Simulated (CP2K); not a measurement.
**C2H4BFO (SMILES CC(=O)BF): a chain of runs**

Wanted: a geometry optimisation (singlet C2H4BFO, IPEA1-xTB), then energy and gradient (triplet C2H4BFO, IPEA1-xTB), then a geometry optimisation (triplet C2H4BFO, IPEA1-xTB), then energy and gradient (singlet C2H4BFO, IPEA1-xTB) of C2H4BFO. 

The calculation is run with CP2K 2026.2.

3 further runs of the same task are left out: 1 that didn't finish, 2 set aside as unsound or not needed.

## (1) Starting point

C2H4BFO has 9 atoms, charge 0, and is taken as a singlet. As SMILES, `CC(=O)BF`. The coordinates come from a GFN2-xTB relaxation. This is one conformer, not always the lowest. The run starts from this shape.

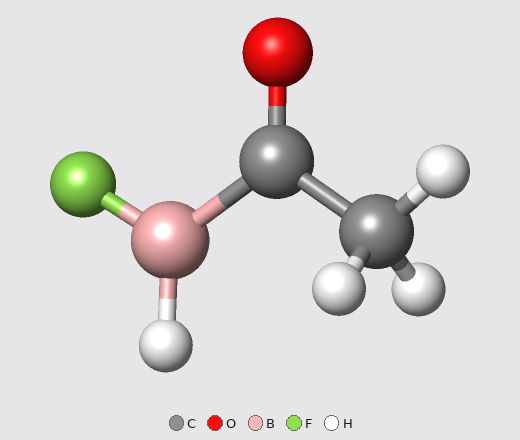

Viewed from a chosen angle; carbon grey, oxygen red, boron pink, fluorine green, hydrogen white.

## (2) A structure relaxation at IPEA1-xTB (run 1)

The input, mol.inp:

```
&GLOBAL
    PROJECT_NAME mol
    RUN_TYPE GEO_OPT
    PRINT_LEVEL LOW
&END GLOBAL

&MOTION
    &GEO_OPT
        OPTIMIZER BFGS
        MAX_ITER 100
        MAX_FORCE 4.5E-04
        RMS_FORCE 3.0E-04
    &END GEO_OPT
    &PRINT
        &TRAJECTORY
            &EACH
                GEO_OPT 1
            &END EACH
        &END TRAJECTORY
        &FORCES ON
            &EACH
                GEO_OPT 1
            &END EACH
        &END FORCES
        &RESTART OFF
        &END RESTART
        &RESTART_HISTORY OFF
        &END RESTART_HISTORY
    &END PRINT
&END MOTION

&FORCE_EVAL
    METHOD QS
    &DFT
        &QS
            METHOD XTB
            EPS_DEFAULT 1.0E-10
            &XTB
                GFN_TYPE TBLITE
                &TBLITE
                    METHOD IPEA1
                &END TBLITE
                CHECK_ATOMIC_CHARGES F
            &END XTB
        &END QS
        &POISSON
            PERIODIC NONE
            POISSON_SOLVER ANALYTIC
        &END POISSON
        ! SCF settings
        &SCF
            SCF_GUESS ATOMIC
            EPS_SCF 1.0E-07
            MAX_SCF 150
            ADDED_MOS 8
            &DIAGONALIZATION
                ALGORITHM STANDARD
            &END DIAGONALIZATION
            &MIXING
                METHOD DIRECT_P_MIXING
                ALPHA 0.4
            &END MIXING
            &SMEAR ON
                METHOD FERMI_DIRAC
                ELECTRONIC_TEMPERATURE [K] 300
            &END SMEAR
        &END SCF
        ! extra output
        &PRINT
            &MOMENTS
                PERIODIC F
                REFERENCE COM
                MAX_MOMENT 1
            &END MOMENTS
            &MULLIKEN OFF
            &END MULLIKEN
            &HIRSHFELD OFF
            &END HIRSHFELD
        &END PRINT
    &END DFT
    ! structure
    &SUBSYS
        ! vacuum box
        &CELL
            ABC 15.3 16.4 13.9
            PERIODIC NONE
        &END CELL
        &COORD
            C      7.964520     6.648215     6.856035
            C      8.236660     8.083405     6.465515
            O      9.303010     8.412395     5.988905
            B      7.027190     9.130845     6.723665
            F      7.198030    10.375865     6.377275
            H      7.702490     6.607105     7.911095
            H      8.833150     6.024135     6.662915
            H      7.110690     6.281235     6.290125
            H      5.996990     8.842575     7.206855
        &END COORD
    &END SUBSYS
&END FORCE_EVAL
```

Launch:

```console
$ OMP_NUM_THREADS=1 cp2k.psmp mol.inp > mol.out
```

Log:

```text
CP2K| version string:                                       CP2K version 2026.2
[...]
 GLOBAL| Method name                                                        CP2K
[...]
 GLOBAL| Run type                                                        GEO_OPT
[...]
                             - Atoms:                                          9
[...]
                             - Spherical basis functions:                     33
[...]
 Number of electrons:                                                         28
[...]
  *** SCF run converged in    21 steps ***
[...]
 ENERGY| Total FORCE_EVAL ( QS ) energy [hartree]            -18.800875119970435
[...]
 OPT| Step number                                                              0
[...]
 OPT| Total energy [hartree]                                      -18.8008751200
[...]
 OPT| Step number                                                              8
[...]
 OPT| Total energy [hartree]                                      -18.8023694282
[...]
 OPT| Step number                                                              9
[...]
 OPT| Total energy [hartree]                                      -18.8023703637
[...]
 ***                    GEOMETRY OPTIMIZATION COMPLETED                      ***
[...]
  *** SCF run converged in     1 steps ***
[...]
  Fermi energy:                                                -0.36500646837613
[...]
 TB_DIPOLE| Moment [Debye]         -1.62119780      -2.12669665       1.05601012
 TB_DIPOLE| Derivative [a.u.]       0.00000000       0.00000000       0.00000000
 ENERGY| Total FORCE_EVAL ( QS ) energy [hartree]            -18.802370363666430
[...]
```

It took 0.76 s on 1 thread of Arm Neoverse N1, shared host; peak memory 0.14 GiB.

The path in brief:

```csv
step,energy from the first frame kept (eV),largest force (eV/Å)
1,0.0000,0.2495
2,-0.0059,0.3227
3,-0.0107,0.2827
4,-0.0148,0.1569
5,-0.0188,0.1163
6,-0.0191,0.1200
7,-0.0196,0.0413
8,-0.0196,0.0162
9,-0.0196,0.0046
10,-0.0196,0.0046
```

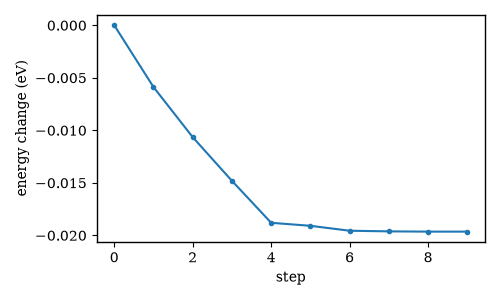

Energy along the run.

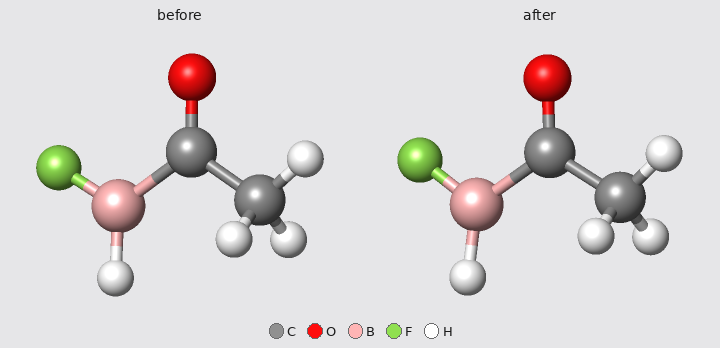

Before and after, at one scale.

After the run. Bond lengths: C1–C2 1.516 Å, C2–O3 1.210 Å, C2–B4 1.607 Å, B4–F5 1.311 Å, C1–H6 1.092 Å, C1–H7 1.091 Å, C1–H8 1.092 Å, B4–H9 1.191 Å. Some angles: C1–C2–O3 121.4°, C1–C2–B4 119.4°, O3–C2–B4 119.2°, C2–B4–F5 114.6°, C2–C1–H6 109.3°, C2–C1–H7 110.4°, C2–C1–H8 109.2°, C2–B4–H9 128.4°, F5–B4–H9 117.1°, H6–C1–H7 109.9°.

## (3) The triplet: energy and gradient at IPEA1-xTB (run 2)

The input, job.inp:

```
&GLOBAL
 PROJECT_NAME job
 RUN_TYPE ENERGY_FORCE
 PRINT_LEVEL MEDIUM
&END GLOBAL
&FORCE_EVAL
 METHOD QUICKSTEP
 &DFT
  MULTIPLICITY 3
  LSD T
  &QS
   METHOD XTB
   EPS_DEFAULT 1.0E-10
   &XTB
    GFN_TYPE TBLITE
    &TBLITE
     METHOD IPEA1
    &END TBLITE
    CHECK_ATOMIC_CHARGES F
   &END XTB
  &END QS
  &POISSON
   PERIODIC NONE
   POISSON_SOLVER ANALYTIC
  &END POISSON
  &SCF
   SCF_GUESS ATOMIC
   EPS_SCF 1.0E-07
   MAX_SCF 150
   ADDED_MOS 8
   &DIAGONALIZATION
    ALGORITHM STANDARD
   &END DIAGONALIZATION
   &MIXING
    METHOD DIRECT_P_MIXING
    ALPHA 0.4
   &END MIXING
   &SMEAR ON
    METHOD FERMI_DIRAC
    ELECTRONIC_TEMPERATURE [K] 300
   &END SMEAR
  &END SCF
  &PRINT
   &MOMENTS
    PERIODIC F
    REFERENCE COM
    MAX_MOMENT 1
   &END MOMENTS
   &MO ON
    ENERGIES T
    OCCUPATION_NUMBERS T
    NDIGITS 6
    &EACH
     QS_SCF 0
    &END EACH
    ADD_LAST NUMERIC
   &END MO
   &HIRSHFELD OFF
   &END HIRSHFELD
  &END PRINT
 &END DFT
 &SUBSYS
  &CELL
   ABC 15.3 16.3 13.9
   PERIODIC NONE
  &END CELL
  &COORD
   C      8.040138     6.573400     6.841862
   C      8.255361     8.027990     6.471282
   O      9.300614     8.409550     5.996140
   B      7.072432     9.088094     6.715467
   F      7.348025    10.309977     6.329884
   H      7.797145     6.503237     7.903860
   H      8.936813     5.990024     6.627380
   H      7.196488     6.178564     6.272366
   H      5.999387     8.900976     7.198378
  &END COORD
 &END SUBSYS
 &PRINT
  &FORCES ON
  &END FORCES
 &END PRINT
&END FORCE_EVAL
```

Launch:

```console
$ OMP_NUM_THREADS=1 cp2k.psmp -i job.inp -o job.out
```

Log:

```text
CP2K| version string:                                       CP2K version 2026.2
[...]
 GLOBAL| Method name                                                        CP2K
[...]
 GLOBAL| Run type                                                   ENERGY_FORCE
[...]
                             - Atoms:                                          9
[...]
                             - Spherical basis functions:                     33
[...]
 Number of electrons:                                                         15
[...]
  *** SCF run converged in    20 steps ***
[...]
  Fermi energy:                                                -0.36500663678051
[...]
 TB_DIPOLE| Moment [Debye]         -1.62119919      -2.12669932       1.05601100
 TB_DIPOLE| Derivative [a.u.]       0.00000000       0.00000000       0.00000000
[...]
 ENERGY| Total FORCE_EVAL ( QS ) energy [hartree]            -18.802370363791212
 FORCES| Atomic forces [hartree/bohr]
 FORCES|   Atom     x               y               z               |f|
 FORCES|      1 -2.93036975E-05 -2.93479572E-05  8.33528358E-06   4.23023194E-05
 FORCES|      2 -3.33936981E-05  7.42404567E-05  8.83466410E-06   8.18830616E-05
 FORCES|      3  4.96812918E-05  6.55432845E-06  4.06683295E-05   6.45376092E-05
 FORCES|      4  4.16198934E-05 -7.74294153E-05 -5.09773265E-06   8.80540559E-05
 FORCES|      5 -1.95447676E-05  4.32900582E-05 -6.03514544E-05   7.68005542E-05
 FORCES|      6  2.22358964E-05 -3.47502309E-05  4.48393969E-06   4.14984259E-05
 FORCES|      7 -3.01889259E-05  3.57944643E-05 -2.81071152E-05   5.46134127E-05
 FORCES|      8 -1.41218115E-05 -1.75398761E-05  6.71958920E-06   2.34994829E-05
 FORCES|      9  1.30158190E-05 -8.11828134E-07  2.45144961E-05   2.77674473E-05
 FORCES| Sum    -1.06693964E-16 -1.22274288E-16  1.58720422E-16
 FORCES| Total atomic force                                       2.26995101E-16
[...]
```

It took 0.48 s on 1 thread of Arm Neoverse N1, shared host; peak memory 0.14 GiB.

## (4) The triplet: a geometry optimisation at IPEA1-xTB (run 3)

The input, run.inp:

```
&GLOBAL
  PROJECT run
  RUN_TYPE GEO_OPT
  PRINT_LEVEL LOW
&END GLOBAL

&FORCE_EVAL
  METHOD QUICKSTEP
  &DFT
    MULTIPLICITY 3
    LSD T
    ! Quickstep
    &QS
      METHOD XTB
      EPS_DEFAULT 1.0E-10
      &XTB
        GFN_TYPE TBLITE
        &TBLITE
          METHOD IPEA1
        &END TBLITE
        CHECK_ATOMIC_CHARGES F
      &END XTB
    &END QS
    &POISSON
      PERIODIC NONE
      POISSON_SOLVER ANALYTIC
    &END POISSON
    &SCF
      SCF_GUESS ATOMIC
      EPS_SCF 1.0E-07
      MAX_SCF 150
      ADDED_MOS 8
      &DIAGONALIZATION
        ALGORITHM STANDARD
      &END DIAGONALIZATION
      &MIXING
        METHOD DIRECT_P_MIXING
        ALPHA 0.4
      &END MIXING
      &SMEAR ON
        METHOD FERMI_DIRAC
        ELECTRONIC_TEMPERATURE [K] 300
      &END SMEAR
    &END SCF
    ! extra output
    &PRINT
      &MOMENTS
        PERIODIC F
        REFERENCE COM
        MAX_MOMENT 1
      &END MOMENTS
      &MULLIKEN OFF
      &END MULLIKEN
      &HIRSHFELD OFF
      &END HIRSHFELD
    &END PRINT
  &END DFT
  ! structure
  &SUBSYS
    ! box in angstrom
    &CELL
      ABC 15.3 16.3 13.9
      PERIODIC NONE
    &END CELL
    &COORD
      C      8.040138     6.573400     6.841862
      C      8.255361     8.027990     6.471282
      O      9.300614     8.409550     5.996140
      B      7.072432     9.088094     6.715467
      F      7.348025    10.309977     6.329884
      H      7.797145     6.503237     7.903860
      H      8.936813     5.990024     6.627380
      H      7.196488     6.178564     6.272366
      H      5.999387     8.900976     7.198378
    &END COORD
  &END SUBSYS
&END FORCE_EVAL

! ionic moves
&MOTION
  &GEO_OPT
    OPTIMIZER BFGS
    MAX_ITER 100
    MAX_FORCE 4.5E-04
    RMS_FORCE 3.0E-04
  &END GEO_OPT
  ! extra output
  &PRINT
    &TRAJECTORY
      &EACH
        GEO_OPT 1
      &END EACH
    &END TRAJECTORY
    &FORCES ON
      &EACH
        GEO_OPT 1
      &END EACH
    &END FORCES
    &RESTART OFF
    &END RESTART
    &RESTART_HISTORY OFF
    &END RESTART_HISTORY
  &END PRINT
&END MOTION
```

Launch:

```console
$ OMP_NUM_THREADS=1 cp2k.psmp run.inp > run.out
```

Log:

```text
CP2K| version string:                                       CP2K version 2026.2
[...]
 GLOBAL| Method name                                                        CP2K
[...]
 GLOBAL| Run type                                                        GEO_OPT
[...]
                             - Atoms:                                          9
[...]
                             - Spherical basis functions:                     33
[...]
 Number of electrons:                                                         15
[...]
  *** SCF run converged in    20 steps ***
[...]
 ENERGY| Total FORCE_EVAL ( QS ) energy [hartree]            -18.802370363791212
[...]
 OPT| Step number                                                              0
[...]
 OPT| Total energy [hartree]                                      -18.8023703638
[...]
 OPT| Step number                                                              1
[...]
 OPT| Total energy [hartree]                                      -18.8023704843
[...]
 ***                    GEOMETRY OPTIMIZATION COMPLETED                      ***
[...]
  *** SCF run converged in     2 steps ***
[...]
  Fermi energy:                                                -0.36294130024893
[...]
 TB_DIPOLE| Moment [Debye]         -1.62111637      -2.12679451       1.05578710
 TB_DIPOLE| Derivative [a.u.]       0.00000000       0.00000000       0.00000000
 ENERGY| Total FORCE_EVAL ( QS ) energy [hartree]            -18.802370484265904
[...]
```

Wall time 0.54 s (1 thread of Arm Neoverse N1, shared host); peak memory 0.14 GiB.

## (5) Energy and forces at IPEA1-xTB (run 4)

The input, qs.inp:

```
&FORCE_EVAL
  METHOD QS
  &DFT
    &QS
      METHOD XTB
      EPS_DEFAULT 1.0E-10
      &XTB
        GFN_TYPE TBLITE
        &TBLITE
          METHOD IPEA1
        &END TBLITE
        CHECK_ATOMIC_CHARGES F
      &END XTB
    &END QS
    &POISSON
      PERIODIC NONE
      POISSON_SOLVER ANALYTIC
    &END POISSON
    &SCF
      SCF_GUESS ATOMIC
      EPS_SCF 1.0E-07
      MAX_SCF 150
      ADDED_MOS 8
      &DIAGONALIZATION
        ALGORITHM STANDARD
      &END DIAGONALIZATION
      &MIXING
        METHOD DIRECT_P_MIXING
        ALPHA 0.4
      &END MIXING
      &SMEAR ON
        METHOD FERMI_DIRAC
        ELECTRONIC_TEMPERATURE [K] 300
      &END SMEAR
    &END SCF
    &PRINT
      &MOMENTS
        PERIODIC F
        REFERENCE COM
        MAX_MOMENT 1
      &END MOMENTS
      &MO ON
        ENERGIES T
        OCCUPATION_NUMBERS T
        NDIGITS 6
        &EACH
          QS_SCF 0
        &END EACH
        ADD_LAST NUMERIC
      &END MO
      &HIRSHFELD OFF
      &END HIRSHFELD
    &END PRINT
  &END DFT
  &SUBSYS
    &CELL
      ABC 15.3 16.3 13.9
      PERIODIC NONE
    &END CELL
    &COORD
      C      8.039841     6.573368     6.841718
      C      8.255261     8.027981     6.471160
      O      9.300648     8.409487     5.996243
      B      7.072340     9.087988     6.715274
      F      7.347723    10.309888     6.329492
      H      7.797108     6.502965     7.903757
      H      8.936532     5.990112     6.627079
      H      7.196248     6.178378     6.272247
      H      5.999352     8.900888     7.198344
    &END COORD
  &END SUBSYS
  &PRINT
    &FORCES ON
    &END FORCES
  &END PRINT
&END FORCE_EVAL

&GLOBAL
  PROJECT_NAME qs
  RUN_TYPE ENERGY_FORCE
  PRINT_LEVEL MEDIUM
&END GLOBAL
```

Launch:

```console
$ OMP_NUM_THREADS=1 cp2k.psmp -i qs.inp > qs.out 2>&1
```

Log:

```text
CP2K| version string:                                       CP2K version 2026.2
[...]
 GLOBAL| Method name                                                        CP2K
[...]
 GLOBAL| Run type                                                   ENERGY_FORCE
[...]
                             - Atoms:                                          9
[...]
                             - Spherical basis functions:                     33
[...]
 Number of electrons:                                                         28
[...]
  *** SCF run converged in    21 steps ***
[...]
  Fermi energy:                                                -0.36502865301989
[...]
 TB_DIPOLE| Moment [Debye]         -1.62111509      -2.12679304       1.05578615
 TB_DIPOLE| Derivative [a.u.]       0.00000000       0.00000000       0.00000000
[...]
 ENERGY| Total FORCE_EVAL ( QS ) energy [hartree]            -18.802370484326463
 FORCES| Atomic forces [hartree/bohr]
 FORCES|   Atom     x               y               z               |f|
 FORCES|      1  2.19095487E-05 -3.78093500E-05 -1.41233687E-05   4.59243379E-05
 FORCES|      2 -2.91875235E-05  4.13812546E-05  2.18779958E-05   5.51630897E-05
 FORCES|      3  1.94509375E-05 -9.81254882E-06  5.29728330E-05   5.72777978E-05
 FORCES|      4  9.81432678E-06 -1.63970187E-05 -8.97827633E-06   2.11138031E-05
 FORCES|      5 -1.77936088E-05  2.11063860E-05 -5.63875083E-05   6.27825066E-05
 FORCES|      6  7.09768847E-06 -1.00906270E-05 -8.36216267E-07   1.23651604E-05
 FORCES|      7 -8.72567582E-06  8.92463547E-06 -3.10589490E-05   3.34730466E-05
 FORCES|      8 -2.31520485E-05  8.65037515E-06  1.26656061E-05   2.77716387E-05
 FORCES|      9  2.05863552E-05 -5.95310673E-06  2.38678837E-05   3.20766796E-05
 FORCES| Sum     6.77626358E-21 -5.89975388E-17  3.38237196E-17
 FORCES| Total atomic force                                       6.80055413E-17
[...]
```

It took 0.44 s on 1 thread of Arm Neoverse N1, shared host; peak memory 0.14 GiB.

## (6) What came out

```
                                                   quantity                                   value
                  run 1, IPEA1-xTB: total energy at the end                            -18.80237 Eh
run 1, IPEA1-xTB: dipole moment (from atomic charges alone)                                  2.88 D
                              run 4, IPEA1-xTB: HOMO energy                               -11.79 eV
                              run 4, IPEA1-xTB: LUMO energy                                -9.04 eV
                            run 4, IPEA1-xTB: HOMO–LUMO gap                                 2.76 eV
                 run 4, IPEA1-xTB: largest force on an atom                              0.003 eV/Å
                                             triplet, run 2  no result (the spin typed was ignored)
                                             triplet, run 3  no result (the spin typed was ignored)
```

What this shows: The dipole (run 1, IPEA1-xTB) comes from point charges on the atoms alone, without atomic dipoles, so it is partial. The optimisation (run 1, IPEA1-xTB) took 9 steps and changed the energy by -0.041 eV. The dipole (run 4, IPEA1-xTB) comes from point charges on the atoms alone, without atomic dipoles, so it is partial. 2 of the 4 runs ended normally but are set aside, since settings or state are in doubt.
